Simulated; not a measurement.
```xyz
7
charge 0, multiplicity 1
Ga   -0.6144   -0.4578   -0.3762
Cl   -0.2268   -1.9846   -1.8215
Cl   -1.9588    1.0568   -1.0609
C     0.1694   -0.4577    1.4019
H     1.1538   -0.9245    1.3775
H     0.2449    0.5617    1.7795
H    -0.4727   -1.0332    2.0721
```

Work out the structure from the coordinates.

It has 7 atoms: 1 carbon, 3 hydrogen, 2 chlorine and 1 gallium (CH3Cl2Ga). Coordination: 1 Ga trigonal planar; 1 C tetrahedral.

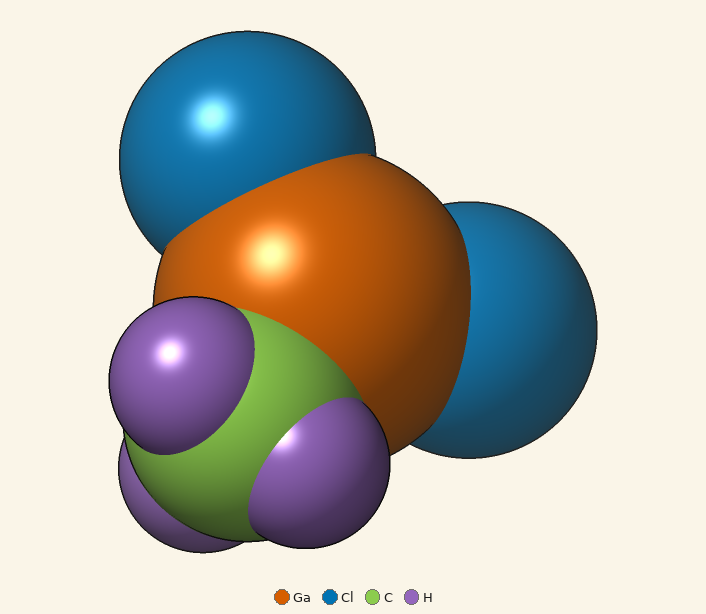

Figure made from data computed with an electronic-structure code.
